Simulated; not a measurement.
Geometry relaxation, with input and output: Cl

System: Cl (Im-3m, 1 atom in the cell).
Method: DFT, PBEsol, plane waves, PAW.

The structure was built on a prototype by a generator; it need not be a known phase. The run did not end well. Figures and captions count atoms from 1; the log counts them from 0 in places.

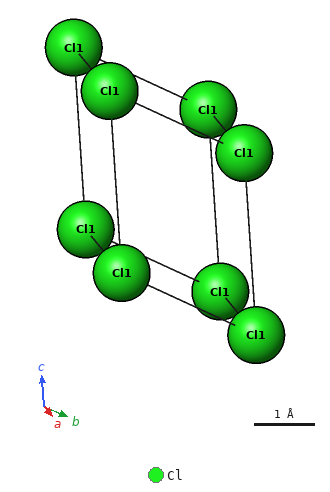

Fig. 1: The input geometry (ball-and-stick view of the cell of the calculation, seen slightly off an axis; atoms are numbered from 1 in the order of the input). An atom can appear more than once, as a periodic image.

### What the run reported

| quantity | value |
| --- | --- |
| outcome | stopped at the time limit |
| space group (tolerance 0.01 Å) | Im-3m (229) |
| final cell | a = 2.927 Å, b = 2.927 Å, c = 2.927 Å, α = 109.47°, β = 109.47°, γ = 109.47° |
| hardware | 1 thread of Arm Neoverse V1, 112 GiB of memory available, shared host |
| wall time | 2 min |
| peak memory | 0.77 GiB |

### Diagnosis

Settings chosen away from the usual ones: crystal.symmetry = {"detect": false}, scf.mixing.preconditioner = "kerker_dos". The run was cut off by its time limit, so the output is incomplete. Warnings of the run: cancelled by the caller after 1 completed SCF iterations.

### Input
```yaml
crystal:
  lattice:
    - [-1.7651741677, 1.7651741677, 1.7651741677]
    - [1.7651741677, -1.7651741677, 1.7651741677]
    - [1.7651741677, 1.7651741677, -1.7651741677]
  atoms:
    - { symbol: Cl, position: [0.0, 0.0, 0.0] }
  symmetry: { detect: false }
kpoints:
  mp_grid: { grid: [15, 15, 15] }
scf:
  occupations: { method: fermi_dirac, width: 0.08 }
  mixing: { preconditioner: kerker_dos }
hamiltonian:
  xc: pbesol
  pseudopotentials: { kind: paw }
output:
  forces: true
  stress: true
relax:
  f_tol: 0.005
  max_steps: 40
  cell: {}
```

Command:
```bash
dft run input.yaml --threads 1 --pin off --max-ram 2048MiB --backend cpu --events-out ev --progress --plain --runs-dir out
```

### What the program printed
```
Engine: dft, aarch64-unknown-linux-gnu
Pseudopotentials: kind: paw
Pseudopotential: Cl, paw, valence charge 7, recommended cutoff 420 eV (normal), Cl.paw
Functional definition: PBEsol
  exchange = pbesol_x
  correlation = pbesol_c
Crystal: 1 atoms, lattice volume = 22.000 Å³
Basis set: ecut = 420 eV, 429 PW (Γ), exchange–correlation on 48×48×48 points (8 copies of the dense FFT grid, shifted against one another)
Bands: 8, of which v1, the nominal top of the filled ones, is band 4 counted from 1 (3 counted from 0)
Symmetry: 1 space group operations
k-points: 1688 of 3375 (time reversal used)
Non-local potential: Cl, projectors of the file, l = 0: 2, l = 1: 2, l = 2: 2
PAW form: soft (Blöchl's): semilocal exchange-correlation on the pseudo side does not see the compensation charge
PAW frozen core: Cl, regenerated for the run's functional, and the local potential with it (the file was generated under x = pbe(κ = 0.804, μ = 0.2195149727645171), c = pbe(β = 0.06672455060314922))
PAW one-centre angular grid: Cl, 110 points (default); XC on 64 Gauss nodes
Initial density: superposition of atomic densities (neutral atoms: chi_scale 0, normalization atom), corrected by the library's trained network
Initial wavefunctions: pseudopotential atomic-orbital guess
Functional: x = pbesol(κ = 0.804, μ = 0.12345679012345678), c = pbesol(β = 0.046)
SCF iter   1: F=—  HF=-1060.029580 eV  |F-HF|=—  |Δ(HF+E_count)|=         —  Δρ=3.14e-3  dr2=2.36e-3  ethr=1.77e-3  ⟨swp⟩=8.2  Hψ=117109  notcnv=0
SCF iter   2: F=—  HF=-1060.029320 eV  |F-HF|=—  |Δ(HF+E_count)|=   2.60e-4  Δρ=2.38e-3  dr2=1.47e-3  ethr=3.37e-5  ⟨swp⟩=1.0  Hψ=27150  notcnv=0
SCF iter   3: F=—  HF=-1060.028961 eV  |F-HF|=—  |Δ(HF+E_count)|=   3.59e-4  Δρ=8.49e-4  dr2=2.06e-4  ethr=2.09e-5  ⟨swp⟩=2.0  Hψ=18722  notcnv=0
SCF iter   4: F=—  HF=-1060.028960 eV  |F-HF|=—  |Δ(HF+E_count)|=   1.07e-6  Δρ=2.19e-4  dr2=8.62e-6  ethr=2.94e-6  ⟨swp⟩=2.7  Hψ=19869  notcnv=0
SCF iter   5: F=—  HF=-1060.028972 eV  |F-HF|=—  |Δ(HF+E_count)|=   1.17e-5  Δρ=9.39e-5  dr2=1.33e-6  ethr=1.23e-7  ⟨swp⟩=2.5  Hψ=20380  notcnv=0
SCF iter   6: F=-1060.028975 eV  HF=-1060.028975 eV  |F-HF|=1.39e-7  |Δ(HF+E_count)|=   2.76e-6  Δρ=2.58e-5  dr2=7.51e-8  ethr=1.43e-9  ⟨swp⟩=2.9  Hψ=50319  notcnv=0
SCF 1 converged in 6 iterations: F = -1060.028975 eV  dr2 = 7.51e-8
  greatest PAW one-centre occupation: 0.918 electrons in one spin orbital (limit 2), on the Cl atom at site 0 (counted from 0), in its partial waves of l = 0
relax step   1: F+E_penalty+E_count = -1060.02897469 eV  Δ(F+E_penalty+E_count) = +0.000e0 eV  max|allowed force component| = 0.000e0 eV/Å  Δτ_max = 0.0000 Å  P = -4.120 GPa  Ω = 22.000 Å³  (6 SCF iters, dr2 threshold 1.00e-7 eV, accepted)
Crystal: 1 atoms, lattice volume = 20.201 Å³
Basis set: ecut = 420 eV, 381 PW (Γ), exchange–correlation on 48×48×48 points (8 copies of the dense FFT grid, shifted against one another)
Initial density: handed on by an earlier stage of this run
Initial wavefunctions: those handed on with the density
iter 1 solved again at ethr=1.88e-6 eV; its pass at ethr=3.10e-3 eV (dr2=1.31e-4 eV) is discarded
SCF iter   1: F=—  HF=-1060.063631 eV  |F-HF|=—  |Δ(HF+E_count)|=         —  Δρ=9.74e-4  dr2=1.85e-4  ethr=1.88e-6  ⟨swp⟩=2.1  Hψ=128545  notcnv=0
SCF iter   2: F=—  HF=-1060.063609 eV  |F-HF|=—  |Δ(HF+E_count)|=   2.23e-5  Δρ=7.04e-4  dr2=1.06e-4  ethr=1.88e-6  ⟨swp⟩=1.0  Hψ=13504  notcnv=0
SCF iter   3: F=—  HF=-1060.063588 eV  |F-HF|=—  |Δ(HF+E_count)|=   2.06e-5  Δρ=2.10e-4  dr2=1.02e-5  ethr=1.51e-6  ⟨swp⟩=2.0  Hψ=19238  notcnv=0
SCF iter   4: F=—  HF=-1060.063591 eV  |F-HF|=—  |Δ(HF+E_count)|=   2.86e-6  Δρ=6.46e-5  dr2=5.40e-7  ethr=1.45e-7  ⟨swp⟩=2.4  Hψ=20133  notcnv=0
SCF iter   5: F=-1060.063592 eV  HF=-1060.063592 eV  |F-HF|=5.05e-8  |Δ(HF+E_count)|=   7.56e-7  Δρ=1.39e-5  dr2=2.09e-8  ethr=1.43e-9  ⟨swp⟩=4.0  Hψ=39347  notcnv=0
SCF 2 converged in 5 iterations: F = -1060.063592 eV  dr2 = 2.09e-8
  greatest PAW one-centre occupation: 0.919 electrons in one spin orbital (limit 2), on the Cl atom at site 0 (counted from 0), in its partial waves of l = 0
relax step   2: F+E_penalty+E_count = -1060.06359193 eV  Δ(F+E_penalty+E_count) = -3.462e-2 eV  max|allowed force component| = 0.000e0 eV/Å  Δτ_max = 0.0000 Å  P = -1.803 GPa  Ω = 20.201 Å³  energy of the carried Pulay correction = +1.564e-5 eV  (5 SCF iters, dr2 threshold 1.00e-7 eV, accepted)
Crystal: 1 atoms, lattice volume = 18.994 Å³
Basis set: ecut = 420 eV, 369 PW (Γ), exchange–correlation on 48×48×48 points (8 copies of the dense FFT grid, shifted against one another)
iter 1 solved again at ethr=2.33e-6 eV; its pass at ethr=3.10e-3 eV (dr2=1.63e-4 eV) is discarded
SCF iter   1: F=—  HF=-1060.068236 eV  |F-HF|=—  |Δ(HF+E_count)|=         —  Δρ=9.73e-4  dr2=1.87e-4  ethr=2.33e-6  ⟨swp⟩=2.0  Hψ=125702  notcnv=0
SCF iter   2: F=—  HF=-1060.068209 eV  |F-HF|=—  |Δ(HF+E_count)|=   2.72e-5  Δρ=7.10e-4  dr2=1.07e-4  ethr=2.33e-6  ⟨swp⟩=1.0  Hψ=13504  notcnv=0
SCF iter   3: F=—  HF=-1060.068183 eV  |F-HF|=—  |Δ(HF+E_count)|=   2.57e-5  Δρ=2.18e-4  dr2=1.01e-5  ethr=1.53e-6  ⟨swp⟩=2.0  Hψ=19225  notcnv=0
SCF iter   4: F=—  HF=-1060.068186 eV  |F-HF|=—  |Δ(HF+E_count)|=   2.67e-6  Δρ=5.76e-5  dr2=3.79e-7  ethr=1.45e-7  ⟨swp⟩=2.5  Hψ=19791  notcnv=0
SCF iter   5: F=-1060.068186 eV  HF=-1060.068186 eV  |F-HF|=3.32e-8  |Δ(HF+E_count)|=   5.11e-7  Δρ=1.29e-5  dr2=1.67e-8  ethr=1.43e-9  ⟨swp⟩=4.0  Hψ=39171  notcnv=0
SCF 3 converged in 5 iterations: F = -1060.068186 eV  dr2 = 1.67e-8
  greatest PAW one-centre occupation: 0.920 electrons in one spin orbital (limit 2), on the Cl atom at site 0 (counted from 0), in its partial waves of l = 0
relax step   3: F+E_penalty+E_count = -1060.06818607 eV  Δ(F+E_penalty+E_count) = -4.594e-3 eV  max|allowed force component| = 0.000e0 eV/Å  Δτ_max = 0.0000 Å  P = +0.755 GPa  Ω = 18.994 Å³  energy of the carried Pulay correction = +2.691e-5 eV  (5 SCF iters, dr2 threshold 1.00e-7 eV, accepted)
Crystal: 1 atoms, lattice volume = 19.305 Å³
iter 1 solved again at ethr=2.64e-7 eV; its pass at ethr=3.10e-3 eV (dr2=1.85e-5 eV) is discarded
SCF iter   1: F=—  HF=-1060.068906 eV  |F-HF|=—  |Δ(HF+E_count)|=         —  Δρ=2.82e-4  dr2=1.61e-5  ethr=2.64e-7  ⟨swp⟩=2.1  Hψ=122058  notcnv=0
SCF iter   2: F=—  HF=-1060.068904 eV  |F-HF|=—  |Δ(HF+E_count)|=   2.54e-6  Δρ=2.04e-4  dr2=9.06e-6  ethr=2.31e-7  ⟨swp⟩=1.0  Hψ=13504  notcnv=0
SCF iter   3: F=—  HF=-1060.068901 eV  |F-HF|=—  |Δ(HF+E_count)|=   2.56e-6  Δρ=6.12e-5  dr2=8.38e-7  ethr=1.29e-7  ⟨swp⟩=2.0  Hψ=19220  notcnv=0
SCF iter   4: F=-1060.068901 eV  HF=-1060.068901 eV  |F-HF|=4.55e-8  |Δ(HF+E_count)|=   1.33e-7  Δρ=1.80e-5  dr2=3.28e-8  ethr=1.43e-9  ⟨swp⟩=2.7  Hψ=47895  notcnv=0
SCF 4 converged in 4 iterations: F = -1060.068901 eV  dr2 = 3.28e-8
relax step   4: F+E_penalty+E_count = -1060.06890137 eV  Δ(F+E_penalty+E_count) = -7.153e-4 eV  max|allowed force component| = 0.000e0 eV/Å  Δτ_max = 0.0000 Å  P = -0.003 GPa  Ω = 19.305 Å³  energy of the carried Pulay correction = +2.394e-5 eV  (4 SCF iters, dr2 threshold 1.00e-7 eV, accepted)
Crystal: 1 atoms, lattice volume = 19.304 Å³
Basis set: ecut = 420 eV, 371 PW (Γ), exchange–correlation on 48×48×48 points (8 copies of the dense FFT grid, shifted against one another)
iter 1 solved again at ethr=1.63e-5 eV; its pass at ethr=3.10e-3 eV (dr2=1.14e-3 eV) is discarded
SCF iter   1: F=—  HF=-1060.069873 eV  |F-HF|=—  |Δ(HF+E_count)|=         —  Δρ=2.97e-3  dr2=8.57e-4  ethr=1.63e-5  ⟨swp⟩=2.6  Hψ=121274  notcnv=0
```

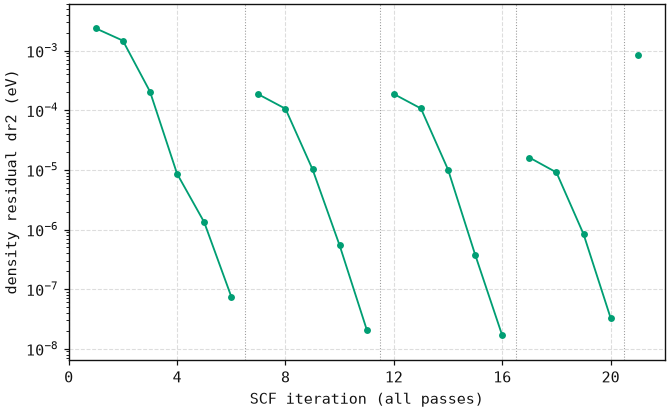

Fig. 2: Convergence of the self-consistent field: density residual dr2 against the SCF iteration. Dotted lines part the SCF passes that the log prints in full.

```
Step cancelled. What follows is not a result of the run: it is the report of the last solve that finished, which converged after 4 SCF iterations.
Free energy (F): -1060.068901 eV
Harris-Foulkes:  -1060.068901 eV  (|F-HF|=4.55e-8)
Internal energy: -1060.032970 eV  (E = F + TS)
E sigma→0 (E₀):  -1060.050936 eV
Entropy (-TS):   -0.035931 eV (-35.931 meV/atom)
Fermi energy:    4.511974 eV
--- Per-component energies (eV) ---
  E_band       = -8.218536
  E_kinetic    = 158.351129
  E_local      = -164.520393  (includes V_loc(G=0)·N_el)
  E_nonlocal   = 29.151321
  E_hartree    = 42.426755
  E_xc         = -104.491005
  E_vxc        = -119.436789  (∫ρ·V_xc dr)
  E_paw        = -641.163874  (= ΣΔE_a)
  E_vpaw       = 3.382415  (= ΣTr[D̂ρ^β])
  E_aug_tail   = 0.000078  (compensation charges beyond the density's cutoff)
  E_ewald      = -379.865413
  E_core_change = 0.078432  (= ΣΔE_core)
  E_smearing   = -0.035931  (= −TS)
  E_closure    = -0.000000  (closes the sum)
  Σ components = -1060.068901   (vs F -1060.068901, Δ=0.00e0)
--- Forces (eV/Å), atoms counted from 1 ---
  atom   1  Cl    -0.00000003    -0.00000002     0.00000005
  max |Σ_I F_I| component: 5.40e-8 eV/Å
--- Stress (GPa, compression-positive) ---
       -0.004780       0.000009       0.000074
        0.000009      -0.004780       0.000000
        0.000074       0.000000      -0.004780
  P = ⅓ Tr σ = -0.0048 GPa (-0.048 kbar)
--- Band table (eV; the first three rows and the last of 1688) ---
  k-point 0: bands = ["-11.6000", "5.3243", "5.3243", "5.3243", "14.7295", "18.0413", "18.0413", "18.0413"]
  k-point 1: bands = ["-11.5299", "4.9887", "5.2325", "5.3122", "15.0225", "17.8299", "17.9803", "18.3042"]
  k-point 2: bands = ["-11.3243", "4.1209", "4.9858", "5.2772", "15.5693", "17.3050", "17.8356", "19.0596"]
  k-point 1687: bands = ["-9.6569", "-0.1023", "3.4030", "4.6717", "14.1954", "15.4391", "20.9720", "22.0543"]
End of that report.
Error: SIGTERM received: cancelled by the caller after 1 completed SCF iterations
```

### Trajectory as extended XYZ (Å, eV, eV/Å), 4 frames, from step=1 to step=4
```
1
Lattice="-1.7652 1.7652 1.7652 1.7652 -1.7652 1.7652 1.7652 1.7652 -1.7652" Properties=species:S:1:pos:R:3:forces:R:3 step=1 energy=-1060.02897 pressure_GPa=-4.12
Cl    0.0000    0.0000    0.0000    0.0000   0.0000   0.0000
1
Lattice="-1.7157 1.7157 1.7157 1.7157 -1.7157 1.7157 1.7157 1.7157 -1.7157" Properties=species:S:1:pos:R:3:forces:R:3 step=2 energy=-1060.06359 pressure_GPa=-1.80
Cl    0.0000    0.0000    0.0000    0.0000   0.0000   0.0000
1
Lattice="-1.6808 1.6808 1.6808 1.6808 -1.6808 1.6808 1.6808 1.6808 -1.6808" Properties=species:S:1:pos:R:3:forces:R:3 step=3 energy=-1060.06819 pressure_GPa=0.76
Cl    0.0000    0.0000    0.0000    0.0000   0.0000   0.0000
1
Lattice="-1.6899 1.6899 1.6899 1.6899 -1.6899 1.6899 1.6899 1.6899 -1.6899" Properties=species:S:1:pos:R:3:forces:R:3 step=4 energy=-1060.06890 pressure_GPa=-0.00
Cl    0.0000    0.0000    0.0000    0.0000   0.0000   0.0000
```
